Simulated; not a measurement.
**What other settings do to the phonons of Mg2C (model cell, started as antifluorite)**

Wanted: the effect of changed and faulty phonon settings on Mg2C (model cell, started as antifluorite).

Calculated with an electronic-structure code; DFT LDA, scalar-relativistic, plane waves, PAW.

The structure was built from a prototype and need not be the compound's stable phase.

## (1) The structure

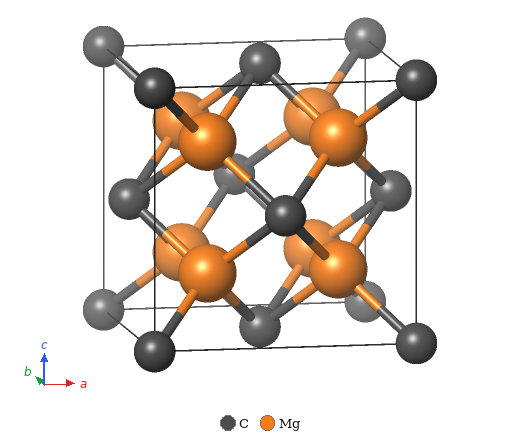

The cell as given, slightly off an axis (carbon dark grey, magnesium orange). This picture shows the conventional cell, with its axes. Some periodic images of atoms are drawn too.

## (2) Response at finite wavevector

The cell comes from relaxations at this level that are not shown. Stability and thermal properties need the whole zone. Linear response on a 4×4×4 q mesh gives force constants as far as a supercell of that size would.

input.yaml

```yaml
crystal:
  lattice:
    - [0.0, 2.6786068219, 2.6786068219]
    - [2.6786068219, 0.0, 2.6786068219]
    - [2.6786068219, 2.6786068219, 0.0]
  atoms:
    - { symbol: C, position: [0.0, 0.0, 0.0] }
    - { symbol: Mg, position: [0.25, 0.25, 0.25] }
    - { symbol: Mg, position: [0.75, 0.75, 0.75] }
kpoints:
  mp_grid: { grid: [8, 8, 8] }
hamiltonian:
  xc: lda
scf:
  occupations: { method: fixed }
output:
  eigenvalues: true
phonons:
  method: dfpt
  dielectric: true
  rigid_motions: translations
  raman: true
  qmesh: [4, 4, 4]
  temperatures: { t_max: 1000, t_step: 50 }
  qpath:
    path:
      - [[0.0, 0.0, 0.0], [0.5, 0.0, 0.5], [0.625, 0.25, 0.625]]
      - [[0.375, 0.375, 0.75], [0.0, 0.0, 0.0], [0.5, 0.5, 0.5], [0.5, 0.25, 0.75], [0.5, 0.0, 0.5]]
    npoints: 10
```

Launch:

```bash
> dft run input.yaml --threads 4 --pin off --max-ram 7168MiB --backend cpu --events-out ev --progress --plain --runs-dir out
```

Numbers of over 12 decimals in the logs are rounded to 6 here.

What it wrote:

```text
Warning: phonons: the dynamical matrix that this run interpolates holds no multipole term above the dipole-dipole one, and a site of this crystal is no centre of inversion, so its interpolated transverse optical and acoustic branches and sound speeds can stay off near Gamma, and the density of states and the thermodynamics with them. What a run solves at a wave vector of phonons.qpoints, Gamma apart, where the deck admits one, is free of this, and under fd what a larger phonons.supercell samples
Engine: dft, aarch64-unknown-linux-gnu
Pseudopotentials: kind: paw
Pseudopotential: C, paw, valence charge 4, recommended cutoff 420 eV (normal), C.paw
Pseudopotential: Mg, paw, valence charge 10, recommended cutoff 420 eV (normal), Mg.paw
Functional definition: SPW92
  exchange = slater_x
  correlation = pw_c
Crystal: 3 atoms, lattice volume = 38.438 Å³
Basis set: ecut = 420 eV, 749 PW (Γ), exchange–correlation on 54×54×54 points (8 copies of the dense FFT grid, shifted against one another)
Bands: 16, of which v1, the nominal top of the filled ones, is band 12 counted from 1 (11 counted from 0)
Symmetry: 48 space group operations
k-points: 95 of 512 (irreducible under 4 space group operations, time reversal used)
Non-local potential: C, projectors of the file, l = 0: 2, l = 1: 2, l = 2: 1
Non-local potential: Mg, projectors of the file, l = 0: 3, l = 1: 2, l = 2: 1
PAW form: soft (Blöchl's): semilocal exchange-correlation on the pseudo side does not see the compensation charge
PAW frozen core: C, regenerated for the run's functional, and the local potential with it (the file was generated under x = pbe(κ = 0.804, μ = 0.219515), c = pbe(β = 0.066725))
PAW frozen core: Mg, regenerated for the run's functional, and the local potential with it (the file was generated under x = pbe(κ = 0.804, μ = 0.219515), c = pbe(β = 0.066725))
PAW one-centre angular grid: C, 110 points (default); XC on 64 Gauss nodes
PAW one-centre angular grid: Mg, 110 points (default); XC on 64 Gauss nodes
Initial density: superposition of atomic densities (neutral atoms: chi_scale 0, normalization atom), corrected by the library's trained network
Initial wavefunctions: pseudopotential atomic-orbital guess
Functional: x = slater, c = lda
SCF iter   1: F=—  HF=-4045.604622 eV  |F-HF|=—  |Δ(HF+E_count)|=         —  Δρ=9.27e-3  dr2=2.67e-2  ethr=1.77e-3  ⟨swp⟩=4.8  Hψ=6790  notcnv=0  defer=149
preconditioner: auto → none  [insulator: Δε(μ)=0.659 eV  Ē_g=9.596 eV  n_scr=14 (ndim 8)  ℏωp=16.9 eV  f_vac=0.000  ε∞_Penn≈4.1]
SCF iter   2: F=—  HF=-4045.591283 eV  |F-HF|=—  |Δ(HF+E_count)|=   1.33e-2  Δρ=4.22e-3  dr2=5.11e-3  ethr=1.11e-4  ⟨swp⟩=3.0  Hψ=3616  notcnv=0  defer=184
SCF iter   3: F=—  HF=-4045.589625 eV  |F-HF|=—  |Δ(HF+E_count)|=   1.66e-3  Δρ=1.41e-3  dr2=9.27e-4  ethr=2.13e-5  ⟨swp⟩=2.0  Hψ=2095  notcnv=0  defer=184
SCF iter   4: F=—  HF=-4045.589378 eV  |F-HF|=—  |Δ(HF+E_count)|=   2.47e-4  Δρ=5.63e-4  dr2=1.20e-4  ethr=3.86e-6  ⟨swp⟩=1.9  Hψ=1642  notcnv=0  defer=110
SCF iter   5: F=—  HF=-4045.589339 eV  |F-HF|=—  |Δ(HF+E_count)|=   3.86e-5  Δρ=1.12e-4  dr2=4.66e-6  ethr=5.02e-7  ⟨swp⟩=2.2  Hψ=1752  notcnv=0
SCF iter   6: F=—  HF=-4045.589339 eV  |F-HF|=—  |Δ(HF+E_count)|=   2.71e-8  Δρ=1.08e-5  dr2=4.35e-8  ethr=1.94e-8  ⟨swp⟩=2.7  Hψ=2270  notcnv=0
SCF iter   7: F=—  HF=-4045.589338 eV  |F-HF|=—  |Δ(HF+E_count)|=   1.10e-6  Δρ=6.44e-7  dr2=1.35e-10  ethr=1.81e-10  ⟨swp⟩=2.2  Hψ=1867  notcnv=0
SCF iter   8: F=-4045.589338 eV  HF=-4045.589338 eV  |F-HF|=1.82e-12  |Δ(HF+E_count)|=  2.46e-11  Δρ=2.06e-8  dr2=1.49e-13  ethr=1.00e-12  ⟨swp⟩=6.0  Hψ=6135  notcnv=0
SCF 1 converged in 8 iterations: F = -4045.589338 eV  dr2 = 1.49e-13
  greatest PAW one-centre occupation: 1.000 electrons in one spin orbital (limit 2), on the Mg atom at site 2 (counted from 0), in its partial waves of l = 1
DFPT response loops at Γ: preconditioner auto → none (the input reference at scf.mixing.eps_inf says where Resta's filter doesn't serve); β = 0.50; Broyden in place of MSR1
── the response to a field inside a basis, on 8×8×8 k-points: an SCF that follows is theirs, and a resumed run solves both again ──
Bands: 13, of which v1, the nominal top of the filled ones, is band 12 counted from 1 (11 counted from 0)
k-points: 60
Initial density: handed on by an earlier stage of this run
Initial wavefunctions: pseudopotential atomic-orbital guess (no wavefunctions were taken with the density)
Eigensolver: Dense (60 Hₖ)
SCF iter   1: F=—  HF=-4045.590942 eV  |F-HF|=—  |Δ(HF+E_count)|=         —  Δρ=2.33e-4  dr2=3.72e-6  ethr=1.00e-1
preconditioner: auto → none  [insulator: Δε(μ)=1.094 eV  Ē_g=7.051 eV  n_scr=14 (ndim 8)  ℏωp=16.9 eV  f_vac=0.000  ε∞_Penn≈6.8]
SCF iter   2: F=—  HF=-4045.590943 eV  |F-HF|=—  |Δ(HF+E_count)|=   9.08e-7  Δρ=1.15e-4  dr2=7.92e-7  ethr=1.55e-8
SCF iter   3: F=—  HF=-4045.590944 eV  |F-HF|=—  |Δ(HF+E_count)|=   4.94e-7  Δρ=2.78e-5  dr2=3.85e-7  ethr=3.30e-9
SCF iter   4: F=—  HF=-4045.590944 eV  |F-HF|=—  |Δ(HF+E_count)|=   9.46e-8  Δρ=4.39e-6  dr2=2.19e-9  ethr=1.61e-9
SCF iter   5: F=-4045.590944 eV  HF=-4045.590944 eV  |F-HF|=0.00e0  |Δ(HF+E_count)|=  7.82e-10  Δρ=1.93e-7  dr2=3.91e-12  ethr=9.14e-12
SCF 1 converged in 5 iterations: F = -4045.590944 eV  dr2 = 3.91e-12
  greatest PAW one-centre occupation: 1.000 electrons in one spin orbital (limit 2), on the Mg atom at site 1 (counted from 0), in its partial waves of l = 1
DFPT response loops at Γ: mixed as the last ones told, above
DFPT response loops at Γ: mixed as the last ones told, above
WARN: field response: ε∞ stands inside a basis, on 8×8×8 points; the force constants stand on the 8×8×8 k-mesh, whose period is 12.02 times the interband length at k = (0.0000, 0.0000, 0.0000), direct gap 1.802 eV, under 14: take them and everything formed from them as unconverged, and compare with a denser kpoints.mp_grid
NSCF: frozen V_eff on 29 k-points
NSCF: frozen V_eff on 576 k-points
DFPT response loops at q = (0, 0, 0.25) (fractional): preconditioner auto → Resta (q_TF=auto, 2.522 Å⁻¹)  ε∞=8.9 (no band partly filled); β = 1.00, the filter's whole step (`scf.mixing.beta` (0.50) is not read by the response loops at its default; to damp them type it under 1.00, their step now; it binds the ground state too); Broyden in place of MSR1
NSCF: frozen V_eff on 300 k-points
DFPT response loops at q = (0, 0, -0.5) (fractional): mixed as the last ones told, above
NSCF: frozen V_eff on 328 k-points
[...]
NSCF: frozen V_eff on 328 k-points
DFPT response loops at q = (0.25, -0.5, -0.25) (fractional): mixed as the last ones told, above
SCF converged after 8 iterations
Free energy (F): -4045.589338 eV
Harris-Foulkes:  -4045.589338 eV  (|F-HF|=1.82e-12)
Internal energy: -4045.589338 eV  (E = F + TS)
E sigma→0 (E₀):  -4045.589338 eV
Fermi energy:    7.843627 eV
--- Per-component energies (eV) ---
  E_band       = -632.710173
  E_kinetic    = 241.366180
  E_local      = -3046.641843  (includes V_loc(G=0)·N_el)
  E_nonlocal   = 219.489073
  E_hartree    = 1074.932658
  E_xc         = -106.944342
  E_vxc        = -136.380638  (∫ρ·V_xc dr)
  E_paw        = -631.850529  (= ΣΔE_a)
  E_vpaw       = -60.408283  (= ΣTr[D̂ρ^β])
  E_aug_tail   = 0.000023  (compensation charges beyond the density's cutoff)
  E_ewald      = -1796.304349
  E_core_change = 0.363791  (= ΣΔE_core)
  E_smearing   = -0.000000  (= −TS)
  E_closure    = 0.000000  (closes the sum)
  Σ components = -4045.589338   (vs F -4045.589338, Δ=0.00e0)
--- Band table (eV; the first three rows and the last of 95) ---
  k-point 0: bands = [... 8 lower, -2.8906, 7.8436, 7.8436, 7.8436, 9.6456, 14.5414, 14.5414, 14.5414]
  k-point 1: bands = [... 8 lower, -2.7151, 6.7256, 7.7704, 7.7704, 10.4912, 14.4156, 14.7137, 14.7137]
  k-point 2: bands = [... 8 lower, -2.2261, 5.0558, 7.6109, 7.6109, 11.2624, 14.2399, 14.3895, 14.3895]
  k-point 94: bands = [... 8 lower, -0.6452, 4.7210, 4.7210, 5.3664, 11.1042, 14.2297, 14.9361, 14.9361]
--- Phonons (Γ-DFPT): 2 representative perturbations + reference, on 95 of 512 k-points (Σ response iterations 6) ---
  k mesh reduced under 4 symmetry operations, with k and −k counted as one. Each operation leaves every solved perturbation unchanged. A smaller set is not considered because the run solves the response to a homogeneous field
  ASR residual: 6.161e-6 → 0.000e0 eV/Å²; symmetrization residual: 7.190e-7 eV/Å²
  ASR residual per site (eV/Å²): 2.52e-6 6.16e-6 6.16e-6
  Γ frequencies (cm⁻¹): 0.00 0.00 0.00 382.58 382.58 382.58 421.17 421.17 421.17
  ε∞ (high-frequency dielectric tensor):
        8.402225     0.000000    -0.000000
        0.000000     8.402225    -0.000000
       -0.000000    -0.000000     8.402225
  ε⁰ (static dielectric tensor: ions relaxed, cell fixed):
       16.052110     0.000000    -0.000000
        0.000000    16.052110    -0.000000
       -0.000000    -0.000000    16.052110
  ε⁰ − ε∞ (ionic part):
        7.649884     0.000000    -0.000000
        0.000000     7.649884    -0.000000
       -0.000000    -0.000000     7.649884
  softest optical mode at Γ: 382.58 cm⁻¹; the repairs (sum rule, projections) moved no ω² at Γ by more than (0.46 cm⁻¹)²
  Born effective charges Z* (e; rows j = field, columns β = displacement):
    site 0:
        -3.19515   -0.00000   -0.00000
        -0.00000   -3.19515    0.00000
        -0.00000   -0.00000   -3.19515
    site 1:
         1.59757    0.00000    0.00000
         0.00000    1.59757    0.00000
         0.00000   -0.00000    1.59757
    site 2:
         1.59757    0.00000    0.00000
         0.00000    1.59757   -0.00000
         0.00000    0.00000    1.59757
  Z* charge neutrality: 8.419e-4 e pre-enforcement
  solved inside a basis spanned on kpoints, on 8×8×8 k-points transformed towards the longest dipole: ε∞ is read to err by 2.5e-2, Z* by 1.3e-2 e (field_mesh: kpoints solves on kpoints); Z* is corrected for what the basis lacks
  Raman tensors (in the event stream and the table raman_tensors.tsv): an entry may err by 4.9e-2 Å², one of the second-order susceptibility by 5.0e-19 pm/V (basis, points and sum rule); their sum over the sites missed zero by 4.811e-16 Å² ahead of its enforcement
  optical modes at Γ without the LO–TO term, one row a degenerate level:
      ω (cm⁻¹)  modes    IR ((D/Å)²/amu)  static Raman (Å⁴/amu)  depolarisation
        382.58      3             0.0000                22.0841           0.750
        421.17      3            73.3641                 0.0000               —
  optical modes at Γ + LO–TO along q̂ = [1.0000, 0.0000, 0.0000]:
      ω (cm⁻¹)  modes    IR ((D/Å)²/amu)  static Raman (Å⁴/amu)  depolarisation
        382.58      3             0.0000                22.0841           0.750
        421.17      2            48.9094                 0.0000               —
        582.14      1            24.4547                 0.0000               —
  optical modes at Γ + LO–TO along q̂ = [0.0000, 1.0000, 0.0000]:
      ω (cm⁻¹)  modes    IR ((D/Å)²/amu)  static Raman (Å⁴/amu)  depolarisation
        382.58      3             0.0000                22.0841           0.750
        421.17      2            48.9094                 0.0000               —
        582.14      1            24.4547                 0.0000               —
  optical modes at Γ + LO–TO along q̂ = [0.0000, 0.0000, 1.0000]:
      ω (cm⁻¹)  modes    IR ((D/Å)²/amu)  static Raman (Å⁴/amu)  depolarisation
        382.58      3             0.0000                22.0841           0.750
        421.17      2            48.9094                 0.0000               —
        582.14      1            24.4547                 0.0000               —
--- Phonons (arbitrary-q DFPT): 8 irreducible q on the 4×4×4 mesh ---
  q = [0.0000, 0.0000, 0.0000] (star 1, of the zone-centre solve; hermiticity 1.43e-7, symmetrization 1.69e-8): -0.00 -0.00 -0.00 382.58 382.58 382.58 421.17 421.17 421.17
  q = [0.0000, 0.0000, 0.2500] (star 8, 2 solved perturbations on 288 of 512 k-point pairs; hermiticity 1.57e-7, symmetrization 2.99e-13): 167.48 167.48 212.05 359.26 359.26 372.15 420.29 420.29 561.75
  q = [0.0000, 0.0000, -0.5000] (star 4, 2 solved perturbations on 150 of 512 k-point pairs; hermiticity 8.02e-8, symmetrization 3.93e-13): 269.44 269.44 303.48 308.79 308.79 378.32 413.72 413.72 520.20
  q = [0.0000, 0.2500, 0.2500] (star 6, 4 solved perturbations in 528 linear systems a pass and spin channel, the states on 164 of 512 k-point pairs; hermiticity 1.87e-7, symmetrization 1.48e-13): 114.76 114.76 277.37 308.78 391.68 391.68 432.75 432.75 570.86
  q = [0.0000, 0.2500, -0.5000] (star 24, 4 solved perturbations in 1600 linear systems a pass and spin channel, the states on 512 of 512 k-point pairs; hermiticity 2.19e-7, symmetrization 1.44e-13): 176.93 190.60 204.58 373.95 381.54 407.91 427.72 468.81 523.05
  q = [0.0000, 0.2500, -0.2500] (star 12, 4 solved perturbations in 904 linear systems a pass and spin channel, the states on 288 of 512 k-point pairs; hermiticity 1.89e-7, symmetrization 3.84e-13): 123.99 284.19 294.11 295.53 319.39 415.76 417.24 464.53 534.07
  q = [0.0000, -0.5000, -0.5000] (star 3, 4 solved perturbations in 308 linear systems a pass and spin channel, the states on 95 of 512 k-point pairs; hermiticity 3.22e-7, symmetrization 1.91e-13): 84.78 142.78 142.78 400.94 400.94 437.53 437.53 492.82 505.32
  q = [0.2500, -0.5000, -0.2500] (star 6, 4 solved perturbations in 502 linear systems a pass and spin channel, the states on 164 of 512 k-point pairs; hermiticity 2.42e-7, symmetrization 1.69e-13): 107.15 126.43 301.48 301.48 424.05 449.88 455.04 482.43 482.43
  sum rule: each row above includes the acoustic sum rule's correction from the zone centre's row sums; it moved no ω² by more than (0.26 cm⁻¹)²
  mesh force constants: q→R imaginary residual 7.40e-18; ASR residual 6.161e-6 → 0.000e0 eV/Å²; symmetrization residual 1.066e-14 eV/Å²
  interpolated dispersion: 63 rows × 9 modes
  density of states and harmonic sums: on the 20×20×20 q-mesh, interpolated from the force constants of a 4×4×4 supercell (with the dipole–dipole term)
  largest difference from the sums on the solved wave vectors: F 9.27e-3 eV, S 1.33e-5 and C_V 3.97e-6 eV/K
  zero-point energy: 0.193178 eV/cell   skipped modes (ω ≤ 0): 3   left out of the sums: 4.17e-5 of the cell's modes: C_V's classical limit lies that fraction below 3 k_B per atom; for a crystal, a wire or a layer, F and S can be off by more, and a phonons.interpolated_qmesh denser along its periods is the remedy for the sampling
```

Elapsed: 1.8 min, on 4 threads of Arm Neoverse V2, shared host; peak memory 1.2 GiB; 7 min of CPU time.

In the SCF lines HF is the Harris–Foulkes energy and dr2 the Hartree energy of the density residual, in eV; the loop may stop once dr2 is under the threshold and the program's other checks hold. Hψ counts applications of the Hamiltonian.

This step gave:

* gap on the k-mesh: 0.7658 eV
* volume per atom: 12.81 Å³
* sum-rule residual before enforcement: 6.16e-6 eV/Å²
* miss of the charge sum rule: 8.42e-4 e
* estimated error of the dielectric tensor: 0.02520
* estimated error of the Born charges: 0.01345 e
* lowest frequency on the path: 0 cm⁻¹
* point group: m-3m
* highest frequency on the path or at a solved wavevector: 582.1 cm⁻¹
* mean frequency: 346.2 cm⁻¹
* Debye temperature (second moment): 684 K
* logarithmic mean frequency: 317.5 cm⁻¹
* highest optical mode at the zone centre (no LO-TO term): 421.2 cm⁻¹
* lowest optical zone-centre mode: 382.6 cm⁻¹
* mean high-frequency dielectric constant: 8.402
* largest Born charge (third of the trace): -3.195 e

Frequencies (cm⁻¹) solved at each irreducible wavevector; negative means imaginary. Frequencies by wavevector, by row:

| q in reciprocal lattice units | star | mode 1 | mode 2 | mode 3 | mode 4 | mode 5 | mode 6 | mode 7 | mode 8 | mode 9 |
| --- | --- | --- | --- | --- | --- | --- | --- | --- | --- | --- |
| 0 0 0 | 1 | 0 | 0 | 0 | 382.6 | 382.6 | 382.6 | 421.2 | 421.2 | 421.2 |
| 0 0 0.25 | 8 | 167.5 | 167.5 | 212.1 | 359.3 | 359.3 | 372.1 | 420.3 | 420.3 | 561.8 |
| 0 0 -0.5 | 4 | 269.4 | 269.4 | 303.5 | 308.8 | 308.8 | 378.3 | 413.7 | 413.7 | 520.2 |
| 0 0.25 0.25 | 6 | 114.8 | 114.8 | 277.4 | 308.8 | 391.7 | 391.7 | 432.8 | 432.8 | 570.9 |
| 0 0.25 -0.5 | 24 | 176.9 | 190.6 | 204.6 | 373.9 | 381.5 | 407.9 | 427.7 | 468.8 | 523 |
| 0 0.25 -0.25 | 12 | 124 | 284.2 | 294.1 | 295.5 | 319.4 | 415.8 | 417.2 | 464.5 | 534.1 |
| 0 -0.5 -0.5 | 3 | 84.8 | 142.8 | 142.8 | 400.9 | 400.9 | 437.5 | 437.5 | 492.8 | 505.3 |
| 0.25 -0.5 -0.25 | 6 | 107.2 | 126.4 | 301.5 | 301.5 | 424.1 | 449.9 | 455 | 482.4 | 482.4 |

Symmetry leaves 8 wavevectors to solve. The lowest mode among them, the acoustic zeros apart, lies at q = (0, -0.5, -0.5) and is real, 84.8 cm⁻¹.

The log warns of the k mesh: “the force constants stand on the 8×8×8 k-mesh, whose period is 12.02 times the interband length at k = (0.0000, 0.0000, 0.0000), direct gap 1.802 eV, under 14: take them and everything formed from them as unconverged”.

(Continued in part 2 of 3.)

[Logs are printed without paths, hosts, clocks, repeated set-up lines and the standing remarks that a program may print on its own settings, such as how far it seeks lower states.]

[Hosts, paths, dates, database ids (printed as entryN), source tags and the programs' standing remarks are cut or masked in the printed files.]
